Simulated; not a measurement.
**CH6OSSi (SMILES OC([SiH3])S): density, localisation and related maps**

Input

```
crystal:
  periodic: [false, false, false]
  atoms:
    - {symbol: O, position_ang: [-1.367947, 0.648065, -0.693241]}
    - {symbol: C, position_ang: [-0.010981, 0.480019, -0.312437]}
    - {symbol: Si, position_ang: [0.216513, -0.920430, 0.959236]}
    - {symbol: S, position_ang: [0.977921, 0.058242, -1.747530]}
    - {symbol: H, position_ang: [-1.887942, 0.800205, 0.103152]}
    - {symbol: H, position_ang: [0.394671, 1.410040, 0.105164]}
    - {symbol: H, position_ang: [1.544695, -0.821305, 1.614932]}
    - {symbol: H, position_ang: [0.058014, -2.238751, 0.297197]}
    - {symbol: H, position_ang: [-0.853785, -0.749045, 1.981517]}
    - {symbol: H, position_ang: [1.012042, 1.281761, -2.305090]}
basis:
  gaussian: {orbitals: def2-TZVPP}
hamiltonian: {xc: pbe0, dispersion: d4}
output: {orbitals: {seedname: orbitals}}
```

Run with:

```sh
dft run in.yaml --threads 2 --pin off --events-out ev --progress --plain --max-ram 4352MiB
```

Geometry: PBE0-D4/def2-TZVP.

Computed with RKS PBE0-D4/def2-TZVPP.

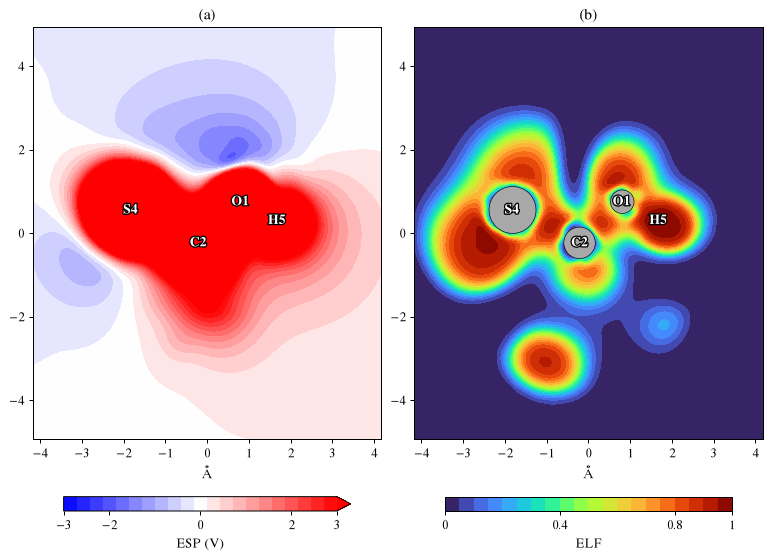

Figure 1. (a) electrostatic potential; (b) electron localisation function on the plane of atoms C2, O1 and H5. Grey discs cover the atomic cores in the ELF map.

Q: Interpret the plot.

A:
- Atoms in the plane: O, C, S and H.
- C–O (1.42 Å): the ELF peaks at about 0.85 between the atoms, as expected for a shared but strongly polarised pair.
- C–S (1.79 Å): the ELF peaks at about 0.90 between the atoms: a covalent bond.
- O–H (0.96 Å): the ELF climbs to about 1 towards the hydrogen, as it does in any bond to H (an ordinary covalent bond to hydrogen).
- The ELF also peaks beside S4 and O1, away from the bonds: lone-pair regions.
- In this plane, outside the dense part of the molecule, the potential is most negative (−1.9 V) near O1.

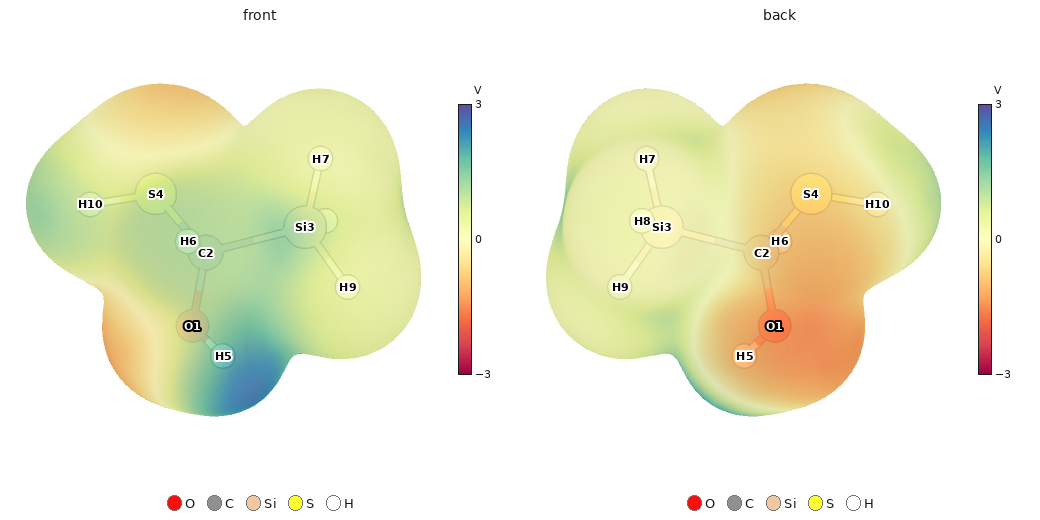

Figure 2. The electrostatic potential painted on the density surface at 0.002 e/bohr³, seen from the front and from behind; the colour scale runs from red (negative) to blue (positive).

Q: Which sites attract a positive test charge, and which a negative one?

A: A positive charge is drawn to the negative regions and a negative charge to the positive ones. The most negative region (about −1.5 V) lies over O1, the most positive (about +2.5 V) over H5. O1 is a likely acceptor of a hydrogen bond.

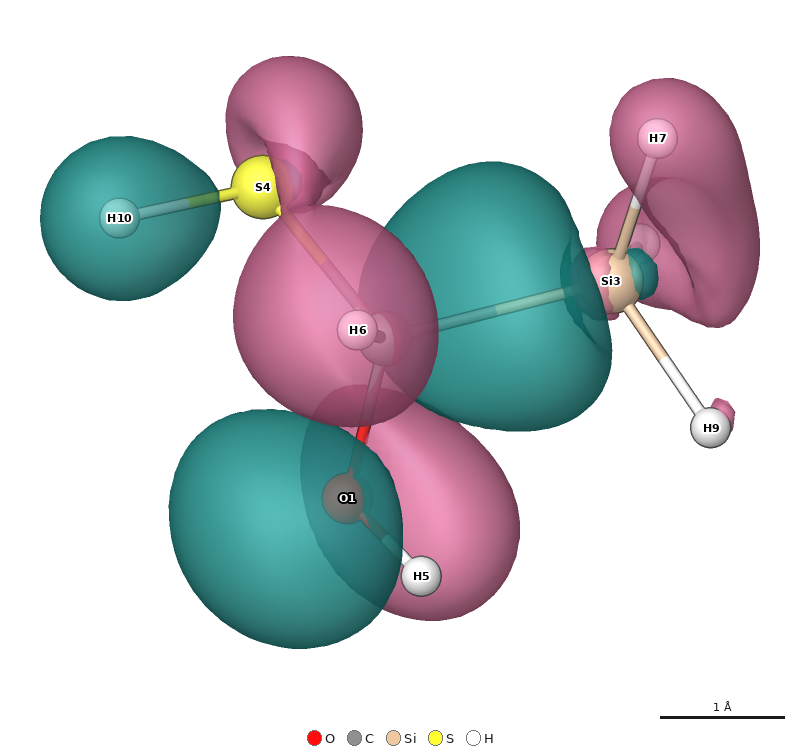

Figure 3. The HOMO−1 at ±0.08 Å⁻³ᐟ² (teal and pink are the two phases), seen across its widest extent.

Q: Describe this orbital and give its energy.

A: By Hirshfeld shares it lies mainly on O1 (about 45 %), C2 (about 20 %), Si3 (about 15 %) and H6 (about 5 %). Its energy is −7.84 eV.

The PBE0-D4/def2-TZVPP single point behind this (10 atoms in its input) took 4.3 s of wall time on 2 threads of Arm Neoverse V1. The host was shared, and the program was a development build.
